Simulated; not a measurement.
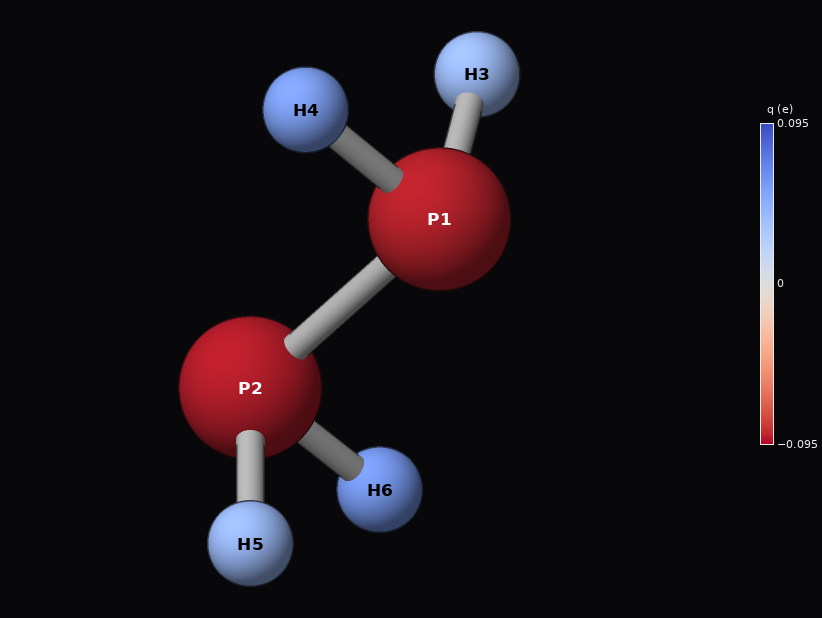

Atoms are coloured by their Mulliken charges. Geometry: atoms displaced at random (about 0.09 Å) from a stationary point of PBE0-D4. Properties computed with RKS PBE-D4/def2-TZVPP.

Give the Mulliken charges atom by atom.

| atom | value (e) |
| --- | --- |
| P1 | −0.09 |
| P2 | −0.09 |
| H3 | 0.04 |
| H4 | 0.05 |
| H5 | 0.04 |
| H6 | 0.06 |

Mulliken values depend strongly on the basis set and can even reverse the polarity of a bond.

Time and hardware: the PBE-D4/def2-TZVPP run behind this (6 atoms in its input) took 1.8 s (wall time) on 2 threads (processor not recorded). The program was a development build.
